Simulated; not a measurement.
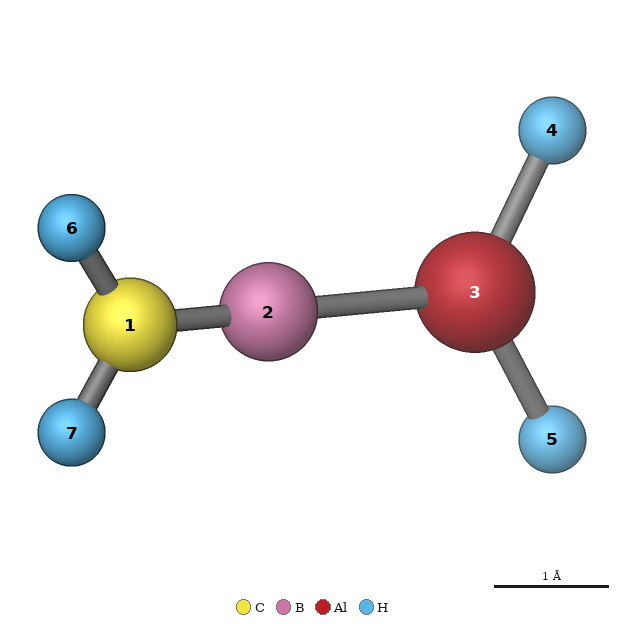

Computed geometry: PBE0-D4/def2-TZVP optimisation. No frequency run is at hand to confirm it as a minimum.

Give the bond lengths.

| bond | length (Å) |
| --- | --- |
| C1–B2 | 1.388 |
| C1–H6 | 1.088 |
| C1–H7 | 1.088 |
| B2–Al3 | 2.074 |
| Al3–H4 | 1.585 |
| Al3–H5 | 1.585 |

The PBE0-D4/def2-TZVP run behind this (7 atoms in its input) needed 8.5 s of wall time on 2 threads of Arm Neoverse V2. The host was shared with other jobs. The program was a development build.
